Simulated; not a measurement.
## B3N2: geometry relaxation (part 1 of 2)

B3N2 (P1, 10 atoms in the cell), computed with DFT PBE, scalar-relativistic, plane waves, PAW.

The structure was made by a generator, so it may or may not be a known phase. The run did not end well.

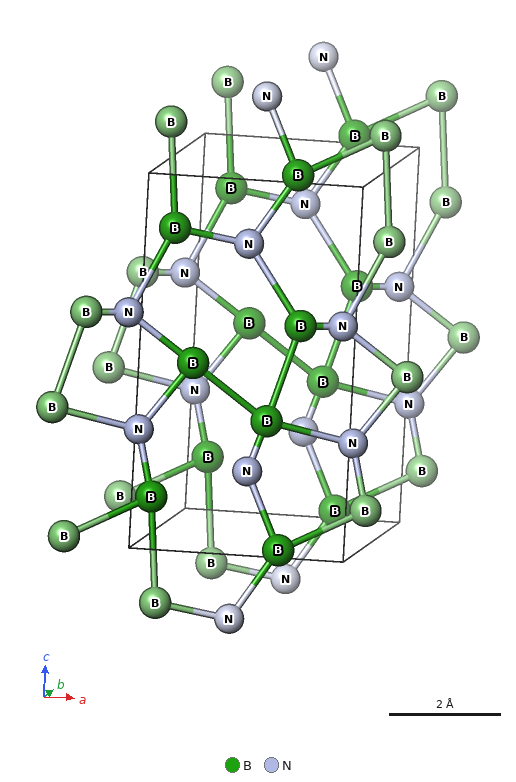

Figure 1. The structure as given in the input (ball-and-stick view of the cell of the calculation, set on other vectors, seen slightly off an axis; neighbours outside the cell are drawn fainter). An atom can appear more than once, as a periodic image.

## Input file
```yaml
crystal:
  lattice:
    - [3.9897346604, -0.0120212146, 0.0233984181]
    - [-2.0158924458, -1.1329380012, -4.1420557504]
    - [-0.0208213545, 6.8287861745, 0.0013526754]
  atoms:
    - { symbol: B, position: [0.28237207, 1.0348913744, 0.6239760303] }
    - { symbol: B, position: [0.9125937814, 1.0051292527, 0.1410268098] }
    - { symbol: B, position: [0.8384297694, 0.9653388, 0.8549699069] }
    - { symbol: B, position: [0.38811519, 0.9963065789, 0.3604197901] }
    - { symbol: B, position: [0.3138113264, 1.0118439355, 1.0213000927] }
    - { symbol: B, position: [0.7670877884, 1.0264478073, 0.5058962969] }
    - { symbol: "N", position: [0.4978131347, 0.9756508842, 0.8266994529] }
    - { symbol: "N", position: [0.9829863073, 0.9993833388, 0.3170144023] }
    - { symbol: "N", position: [0.0635065243, 0.0056617542, 0.6269072722] }
    - { symbol: "N", position: [0.4532841083, -0.0206537261, 0.2217899458] }
basis:
  ecutwfc: 420
kpoints:
  mp_grid: { grid: [6, 6, 4] }
hamiltonian:
  xc: pbe
scf:
  occupations: { method: gaussian, width: 0.2 }
  lower_state_search: "off"
output:
  forces: true
  stress: true
  eigenvalues: true
relax:
  adjacent_minimum: "off"
  f_tol: 0.025
  max_steps: 60
  cell: { stress_tol: 0.25 }
```

Launched with:
```bash
dft run input.yaml --threads 1 --pin off --max-ram 2560MiB --backend cpu --events-out ev --progress --plain --runs-dir out
```

## The program's output
```
Engine: dft, x86_64-unknown-linux-gnu
Pseudopotentials: kind: paw
Pseudopotential: B, paw, valence charge 3, recommended cutoff 420 eV (normal), B.paw
Pseudopotential: N, paw, valence charge 5, recommended cutoff 420 eV (normal), N.paw
Functional definition: PBE
  parameter kappa = 0.804
  parameter beta = 0.06672455060314922
  exchange = pbe_x(kappa = kappa, mu = beta*pi^2/3)
  correlation = pbe_c(beta = beta)
Crystal: 10 atoms, lattice volume = 112.521 Å³
Basis set: ecut = 420 eV, 2199 PW (Γ), exchange–correlation on 54×64×96 points (8 copies of the dense FFT grid, shifted against one another)
Bands: 29, of which v1, the nominal top of the filled ones, is band 19 counted from 1 (18 counted from 0)
Symmetry: 1 space group operations
Space group: P1 (ITA 1), of the structure as read, at distance tolerance 4.8e-5 Å
k-points: 76 of 144 (time reversal used)
Non-local potential: B, projectors of the file, l = 0: 2, l = 1: 2, l = 2: 1
Non-local potential: N, projectors of the file, l = 0: 2, l = 1: 2, l = 2: 1
PAW form: soft (Blöchl's): semilocal exchange-correlation on the pseudo side does not see the compensation charge
PAW one-centre angular grid: B, 110 points (default); XC on 64 Gauss nodes
PAW one-centre angular grid: N, 110 points (default); XC on 64 Gauss nodes
Initial density: superposition of atomic densities (neutral atoms: chi_scale 0, normalization atom), corrected by the library's trained network
Initial wavefunctions: pseudopotential atomic-orbital guess
Functional: x = pbe(κ = 0.804, μ = 0.2195149727645171), c = pbe(β = 0.06672455060314922)
SCF iter   1: F=—  HF=-2438.625094 eV  |F-HF|=—  |Δ(HF+E_count)|=         —  Δρ=5.49e-2  dr2=3.46e0  ethr=1.77e-3  ⟨swp⟩=6.9  Hψ=11469  notcnv=0
preconditioner: auto → LDOS  [metal: Δε(μ)=0.041 eV  Ē_g=13.055 eV  σ=0.200 eV  W_gap=0.12  n_scr=24 (ndim 8)  ℏωp=21.6 eV  f_vac=0.181  D(μ)=0.83/eV (n_scr^D=2)  β→1.0]
SCF iter   2: F=—  HF=-2438.471578 eV  |F-HF|=—  |Δ(HF+E_count)|=   1.54e-1  Δρ=3.84e-2  dr2=2.59e0  ethr=1.77e-3  ⟨swp⟩=3.6  Hψ=5945  notcnv=0  defer=250
SCF iter   3: F=—  HF=-2437.777453 eV  |F-HF|=—  |Δ(HF+E_count)|=   6.94e-1  Δρ=7.36e-3  dr2=8.44e-2  ethr=1.77e-3  ⟨swp⟩=3.1  Hψ=4719  notcnv=0  defer=220
SCF iter   4: F=—  HF=-2437.765636 eV  |F-HF|=—  |Δ(HF+E_count)|=   1.18e-2  Δρ=3.05e-3  dr2=1.05e-2  ethr=2.22e-4  ⟨swp⟩=2.5  Hψ=3783  notcnv=0  defer=200
SCF iter   5: F=—  HF=-2437.764015 eV  |F-HF|=—  |Δ(HF+E_count)|=   1.62e-3  Δρ=7.49e-4  dr2=6.39e-4  ethr=2.76e-5  ⟨swp⟩=2.2  Hψ=3379  notcnv=0  defer=200
SCF iter   6: F=—  HF=-2437.764175 eV  |F-HF|=—  |Δ(HF+E_count)|=   1.60e-4  Δρ=2.82e-4  dr2=1.07e-4  ethr=1.68e-6  ⟨swp⟩=2.2  Hψ=3009  notcnv=0  defer=200
SCF iter   7: F=—  HF=-2437.764221 eV  |F-HF|=—  |Δ(HF+E_count)|=   4.59e-5  Δρ=8.79e-5  dr2=1.14e-5  ethr=2.82e-7  ⟨swp⟩=2.0  Hψ=2838  notcnv=0  defer=200
SCF iter   8: F=—  HF=-2437.764230 eV  |F-HF|=—  |Δ(HF+E_count)|=   8.63e-6  Δρ=2.84e-5  dr2=1.00e-6  ethr=3.01e-8  ⟨swp⟩=2.0  Hψ=3218  notcnv=0  defer=200
SCF iter   9: F=-2437.764230 eV  HF=-2437.764230 eV  |F-HF|=3.71e-10  |Δ(HF+E_count)|=   1.49e-7  Δρ=9.05e-6  dr2=9.64e-8  ethr=2.63e-10  ⟨swp⟩=10.8  Hψ=12782  notcnv=0
SCF 1 converged in 9 iterations: F = -2437.764230 eV  dr2 = 9.64e-8
  greatest PAW one-centre occupation: 0.847 electrons in one spin orbital (limit 2), on the N atom at site 9 (counted from 0), in its partial waves of l = 0
relax step   1: F+E_penalty+E_count = -2437.76422967 eV  Δ(F+E_penalty+E_count) = +0.000e0 eV  max|allowed force component| = 1.342e2 eV/Å  Δτ_max = 0.0000 Å  P = +80.833 GPa  Ω = 112.521 Å³  (9 SCF iters, dr2 threshold 1.00e-7 eV, accepted)
Crystal: 10 atoms, lattice volume = 114.177 Å³
Basis set: ecut = 420 eV, 2243 PW (Γ), exchange–correlation on 54×64×96 points (8 copies of the dense FFT grid, shifted against one another)
Initial density: handed on by an earlier stage of this run
Initial wavefunctions: those handed on with the density
SCF iter   1: F=—  HF=-2469.920429 eV  |F-HF|=—  |Δ(HF+E_count)|=         —  Δρ=9.67e-2  dr2=8.87e0  ethr=3.10e-3  ⟨swp⟩=7.4  Hψ=11438  notcnv=0
preconditioner: auto → LDOS  [metal: Δε(μ)=0.019 eV  Ē_g=12.500 eV  σ=0.200 eV  W_gap=0.05  n_scr=24 (ndim 8)  ℏωp=21.4 eV  f_vac=0.174  D(μ)=2.31/eV (n_scr^D=16)  β→1.0]
SCF iter   2: F=—  HF=-2468.373658 eV  |F-HF|=—  |Δ(HF+E_count)|=    1.55e0  Δρ=5.90e-2  dr2=4.15e0  ethr=3.10e-3  ⟨swp⟩=4.0  Hψ=6928  notcnv=0  defer=175
SCF iter   3: F=—  HF=-2467.101336 eV  |F-HF|=—  |Δ(HF+E_count)|=    1.27e0  Δρ=7.01e-3  dr2=4.89e-2  ethr=3.10e-3  ⟨swp⟩=3.0  Hψ=4951  notcnv=0  defer=186
SCF iter   4: F=—  HF=-2467.092986 eV  |F-HF|=—  |Δ(HF+E_count)|=   8.35e-3  Δρ=2.25e-3  dr2=7.35e-3  ethr=1.29e-4  ⟨swp⟩=2.0  Hψ=3580  notcnv=0  defer=183
SCF iter   5: F=—  HF=-2467.092266 eV  |F-HF|=—  |Δ(HF+E_count)|=   7.20e-4  Δρ=5.60e-4  dr2=5.86e-4  ethr=1.94e-5  ⟨swp⟩=2.4  Hψ=3190  notcnv=0  defer=183
SCF iter   6: F=—  HF=-2467.092306 eV  |F-HF|=—  |Δ(HF+E_count)|=   3.97e-5  Δρ=2.39e-4  dr2=1.17e-4  ethr=1.54e-6  ⟨swp⟩=2.7  Hψ=3277  notcnv=0  defer=183
SCF iter   7: F=—  HF=-2467.092294 eV  |F-HF|=—  |Δ(HF+E_count)|=   1.24e-5  Δρ=7.17e-5  dr2=8.70e-6  ethr=3.08e-7  ⟨swp⟩=2.5  Hψ=3102  notcnv=0  defer=183
SCF iter   8: F=-2467.092293 eV  HF=-2467.092294 eV  |F-HF|=3.37e-7  |Δ(HF+E_count)|=   9.65e-8  Δρ=2.42e-5  dr2=7.39e-7  ethr=2.63e-9  ⟨swp⟩=13.1  Hψ=11987  notcnv=0
SCF 2 converged in 8 iterations: F = -2467.092293 eV  dr2 = 7.39e-7
  greatest PAW one-centre occupation: 0.825 electrons in one spin orbital (limit 2), on the N atom at site 8 (counted from 0), in its partial waves of l = 0
relax step   2: F+E_penalty+E_count = -2467.09229335 eV  Δ(F+E_penalty+E_count) = -2.933e1 eV  max|allowed force component| = 2.017e1 eV/Å  Δτ_max = 0.1949 Å  P = +13.066 GPa  Ω = 114.177 Å³  energy of the carried Pulay correction = -5.004e-3 eV  (8 SCF iters, dr2 threshold 1.00e-6 eV, accepted)
Crystal: 10 atoms, lattice volume = 115.193 Å³
Basis set: ecut = 420 eV, 2265 PW (Γ), exchange–correlation on 54×64×96 points (8 copies of the dense FFT grid, shifted against one another)
iter 1 solved again at ethr=1.23e-3 eV; its pass at ethr=3.10e-3 eV (dr2=4.66e-1 eV) is discarded
SCF iter   1: F=—  HF=-2470.517013 eV  |F-HF|=—  |Δ(HF+E_count)|=         —  Δρ=2.09e-2  dr2=4.74e-1  ethr=1.23e-3  ⟨swp⟩=1.0  Hψ=12510  notcnv=0
preconditioner: auto → LDOS  [metal: Δε(μ)=0.007 eV  Ē_g=12.809 eV  σ=0.200 eV  W_gap=0.02  n_scr=24 (ndim 8)  ℏωp=21.3 eV  f_vac=0.172  D(μ)=1.89/eV (n_scr^D=8)  β→1.0]
SCF iter   2: F=—  HF=-2470.432450 eV  |F-HF|=—  |Δ(HF+E_count)|=   8.46e-2  Δρ=9.68e-3  dr2=1.59e-1  ethr=1.23e-3  ⟨swp⟩=2.6  Hψ=4350  notcnv=0
SCF iter   3: F=—  HF=-2470.389242 eV  |F-HF|=—  |Δ(HF+E_count)|=   4.32e-2  Δρ=1.59e-3  dr2=3.16e-3  ethr=4.18e-4  ⟨swp⟩=2.0  Hψ=3488  notcnv=0  defer=3
SCF iter   4: F=—  HF=-2470.389014 eV  |F-HF|=—  |Δ(HF+E_count)|=   2.28e-4  Δρ=4.96e-4  dr2=2.49e-4  ethr=8.33e-6  ⟨swp⟩=2.3  Hψ=3743  notcnv=0  defer=3
SCF iter   5: F=—  HF=-2470.389010 eV  |F-HF|=—  |Δ(HF+E_count)|=   4.24e-6  Δρ=1.45e-4  dr2=2.31e-5  ethr=6.54e-7  ⟨swp⟩=2.0  Hψ=3206  notcnv=0  defer=3
SCF iter   6: F=—  HF=-2470.389019 eV  |F-HF|=—  |Δ(HF+E_count)|=   8.99e-6  Δρ=5.15e-5  dr2=3.05e-6  ethr=6.09e-8  ⟨swp⟩=2.1  Hψ=3200  notcnv=0  defer=3
SCF iter   7: F=-2470.389020 eV  HF=-2470.389020 eV  |F-HF|=2.27e-8  |Δ(HF+E_count)|=   1.00e-6  Δρ=1.19e-5  dr2=1.52e-7  ethr=2.63e-9  ⟨swp⟩=9.1  Hψ=10452  notcnv=0
SCF 3 converged in 7 iterations: F = -2470.389020 eV  dr2 = 1.52e-7
  greatest PAW one-centre occupation: 0.814 electrons in one spin orbital (limit 2), on the N atom at site 9 (counted from 0), in its partial waves of l = 0
relax step   3: F+E_penalty+E_count = -2470.38901980 eV  Δ(F+E_penalty+E_count) = -3.297e0 eV  max|allowed force component| = 1.163e1 eV/Å  Δτ_max = 0.1167 Å  P = +2.886 GPa  Ω = 115.193 Å³  energy of the carried Pulay correction = -8.036e-3 eV  (7 SCF iters, dr2 threshold 1.00e-6 eV, accepted)
Crystal: 10 atoms, lattice volume = 115.279 Å³
Basis set: ecut = 420 eV, 2263 PW (Γ), exchange–correlation on 54×64×96 points (8 copies of the dense FFT grid, shifted against one another)
iter 1 solved again at ethr=2.79e-3 eV; its pass at ethr=3.10e-3 eV (dr2=1.06e0 eV) is discarded
SCF iter   1: F=—  HF=-2473.605269 eV  |F-HF|=—  |Δ(HF+E_count)|=         —  Δρ=3.02e-2  dr2=1.07e0  ethr=2.79e-3  ⟨swp⟩=1.0  Hψ=13441  notcnv=0
preconditioner: auto → LDOS  [metal: Δε(μ)=0.023 eV  Ē_g=12.788 eV  σ=0.200 eV  W_gap=0.07  n_scr=24 (ndim 8)  ℏωp=21.3 eV  f_vac=0.169  D(μ)=1.54/eV (n_scr^D=4)  β→1.0]
SCF iter   2: F=—  HF=-2473.424754 eV  |F-HF|=—  |Δ(HF+E_count)|=   1.81e-1  Δρ=1.44e-2  dr2=3.90e-1  ethr=2.79e-3  ⟨swp⟩=3.0  Hψ=4878  notcnv=0  defer=2
SCF iter   3: F=—  HF=-2473.311815 eV  |F-HF|=—  |Δ(HF+E_count)|=   1.13e-1  Δρ=1.75e-3  dr2=2.93e-3  ethr=1.03e-3  ⟨swp⟩=2.1  Hψ=4200  notcnv=0  defer=93
SCF iter   4: F=—  HF=-2473.311904 eV  |F-HF|=—  |Δ(HF+E_count)|=   8.87e-5  Δρ=5.76e-4  dr2=3.55e-4  ethr=7.70e-6  ⟨swp⟩=2.0  Hψ=3601  notcnv=0  defer=93
SCF iter   5: F=—  HF=-2473.311873 eV  |F-HF|=—  |Δ(HF+E_count)|=   3.06e-5  Δρ=1.47e-4  dr2=2.30e-5  ethr=9.35e-7  ⟨swp⟩=2.1  Hψ=3298  notcnv=0  defer=93
SCF iter   6: F=—  HF=-2473.311883 eV  |F-HF|=—  |Δ(HF+E_count)|=   1.00e-5  Δρ=4.69e-5  dr2=3.04e-6  ethr=6.05e-8  ⟨swp⟩=2.0  Hψ=3071  notcnv=0  defer=93
SCF iter   7: F=-2473.311885 eV  HF=-2473.311885 eV  |F-HF|=7.24e-8  |Δ(HF+E_count)|=   1.35e-6  Δρ=1.74e-5  dr2=3.67e-7  ethr=2.63e-9  ⟨swp⟩=10.3  Hψ=10916  notcnv=0
SCF 4 converged in 7 iterations: F = -2473.311885 eV  dr2 = 3.67e-7
  greatest PAW one-centre occupation: 0.800 electrons in one spin orbital (limit 2), on the N atom at site 9 (counted from 0), in its partial waves of l = 0
relax step   4: F+E_penalty+E_count = -2473.31188473 eV  Δ(F+E_penalty+E_count) = -2.923e0 eV  max|allowed force component| = 2.987e0 eV/Å  Δτ_max = 0.1982 Å  P = -6.762 GPa  Ω = 115.279 Å³  energy of the carried Pulay correction = -8.291e-3 eV  (7 SCF iters, dr2 threshold 1.00e-6 eV, accepted)
Crystal: 10 atoms, lattice volume = 118.876 Å³
Basis set: ecut = 420 eV, 2335 PW (Γ), exchange–correlation on 54×64×96 points (8 copies of the dense FFT grid, shifted against one another)
iter 1 solved again at ethr=4.31e-4 eV; its pass at ethr=3.10e-3 eV (dr2=1.64e-1 eV) is discarded
SCF iter   1: F=—  HF=-2474.126278 eV  |F-HF|=—  |Δ(HF+E_count)|=         —  Δρ=1.28e-2  dr2=1.65e-1  ethr=4.31e-4  ⟨swp⟩=1.0  Hψ=13497  notcnv=0
preconditioner: auto → LDOS  [metal: Δε(μ)=0.011 eV  Ē_g=12.966 eV  σ=0.200 eV  W_gap=0.03  n_scr=24 (ndim 8)  ℏωp=21.0 eV  f_vac=0.219  D(μ)=1.73/eV (n_scr^D=6)  β→1.0]
SCF iter   2: F=—  HF=-2474.096708 eV  |F-HF|=—  |Δ(HF+E_count)|=   2.96e-2  Δρ=6.40e-3  dr2=5.11e-2  ethr=4.31e-4  ⟨swp⟩=2.0  Hψ=4262  notcnv=0  defer=1
SCF iter   3: F=—  HF=-2474.079373 eV  |F-HF|=—  |Δ(HF+E_count)|=   1.73e-2  Δρ=1.00e-3  dr2=1.16e-3  ethr=1.34e-4  ⟨swp⟩=2.1  Hψ=3388  notcnv=0  defer=1
SCF iter   4: F=—  HF=-2474.079331 eV  |F-HF|=—  |Δ(HF+E_count)|=   4.28e-5  Δρ=2.86e-4  dr2=1.11e-4  ethr=3.05e-6  ⟨swp⟩=2.1  Hψ=3549  notcnv=0  defer=1
SCF iter   5: F=—  HF=-2474.079347 eV  |F-HF|=—  |Δ(HF+E_count)|=   1.62e-5  Δρ=8.53e-5  dr2=8.55e-6  ethr=2.91e-7  ⟨swp⟩=2.1  Hψ=3209  notcnv=0  defer=1
SCF iter   6: F=-2474.079350 eV  HF=-2474.079350 eV  |F-HF|=5.87e-8  |Δ(HF+E_count)|=   3.47e-6  Δρ=2.14e-5  dr2=5.34e-7  ethr=2.63e-9  ⟨swp⟩=7.9  Hψ=11142  notcnv=0
SCF 5 converged in 6 iterations: F = -2474.079350 eV  dr2 = 5.34e-7
  greatest PAW one-centre occupation: 0.800 electrons in one spin orbital (limit 2), on the N atom at site 8 (counted from 0), in its partial waves of l = 0
relax step   5: F+E_penalty+E_count = -2474.07935030 eV  Δ(F+E_penalty+E_count) = -7.675e-1 eV  max|allowed force component| = 1.608e0 eV/Å  Δτ_max = 0.0855 Å  P = -4.236 GPa  Ω = 118.876 Å³  energy of the carried Pulay correction = -1.881e-2 eV  (6 SCF iters, dr2 threshold 1.00e-6 eV, accepted)
Crystal: 10 atoms, lattice volume = 116.922 Å³
Basis set: ecut = 420 eV, 2299 PW (Γ), exchange–correlation on 54×64×96 points (8 copies of the dense FFT grid, shifted against one another)
iter 1 solved again at ethr=1.71e-3 eV; its pass at ethr=3.10e-3 eV (dr2=6.50e-1 eV) is discarded
SCF iter   1: F=—  HF=-2474.590813 eV  |F-HF|=—  |Δ(HF+E_count)|=         —  Δρ=2.62e-2  dr2=6.58e-1  ethr=1.71e-3  ⟨swp⟩=1.1  Hψ=12812  notcnv=0
preconditioner: auto → LDOS  [metal: Δε(μ)=0.006 eV  Ē_g=13.224 eV  σ=0.200 eV  W_gap=0.02  n_scr=24 (ndim 8)  ℏωp=21.2 eV  f_vac=0.194  D(μ)=1.62/eV (n_scr^D=6)  β→1.0]
SCF iter   2: F=—  HF=-2474.463808 eV  |F-HF|=—  |Δ(HF+E_count)|=   1.27e-1  Δρ=1.42e-2  dr2=2.24e-1  ethr=1.71e-3  ⟨swp⟩=2.9  Hψ=4482  notcnv=0
SCF iter   3: F=—  HF=-2474.389012 eV  |F-HF|=—  |Δ(HF+E_count)|=   7.48e-2  Δρ=2.02e-3  dr2=3.78e-3  ethr=5.90e-4  ⟨swp⟩=2.0  Hψ=4291  notcnv=0  defer=102
SCF iter   4: F=—  HF=-2474.388808 eV  |F-HF|=—  |Δ(HF+E_count)|=   2.05e-4  Δρ=4.96e-4  dr2=2.39e-4  ethr=9.96e-6  ⟨swp⟩=2.0  Hψ=3359  notcnv=0  defer=102
SCF iter   5: F=—  HF=-2474.388807 eV  |F-HF|=—  |Δ(HF+E_count)|=   7.06e-7  Δρ=1.27e-4  dr2=1.63e-5  ethr=6.28e-7  ⟨swp⟩=2.0  Hψ=3091  notcnv=0  defer=102
SCF iter   6: F=—  HF=-2474.388816 eV  |F-HF|=—  |Δ(HF+E_count)|=   8.58e-6  Δρ=4.21e-5  dr2=2.13e-6  ethr=4.28e-8  ⟨swp⟩=2.0  Hψ=3176  notcnv=0  defer=102
SCF iter   7: F=-2474.388816 eV  HF=-2474.388816 eV  |F-HF|=6.92e-8  |Δ(HF+E_count)|=   1.90e-7  Δρ=1.22e-5  dr2=1.61e-7  ethr=2.63e-9  ⟨swp⟩=10.0  Hψ=10961  notcnv=0
SCF 6 converged in 7 iterations: F = -2474.388816 eV  dr2 = 1.61e-7
  greatest PAW one-centre occupation: 0.802 electrons in one spin orbital (limit 2), on the N atom at site 7 (counted from 0), in its partial waves of l = 0
relax step   6: F+E_penalty+E_count = -2474.38881568 eV  Δ(F+E_penalty+E_count) = -3.095e-1 eV  max|allowed force component| = 7.051e-1 eV/Å  Δτ_max = 0.2000 Å  P = -0.574 GPa  Ω = 116.922 Å³  energy of the carried Pulay correction = -1.314e-2 eV  (7 SCF iters, dr2 threshold 1.00e-6 eV, accepted)
Crystal: 10 atoms, lattice volume = 112.917 Å³
iter 1 solved again at ethr=1.26e-3 eV; its pass at ethr=3.10e-3 eV (dr2=4.78e-1 eV) is discarded
```

The PBE cell relaxation behind this (10 atoms in its input) was stopped at its time limit after 7.3 min of wall time on one thread of Intel Xeon at 2.5 GHz (Skylake/Cascade Lake), with a peak memory of 0.49 GiB. The host was shared, so the time is rough. The program was a development build.
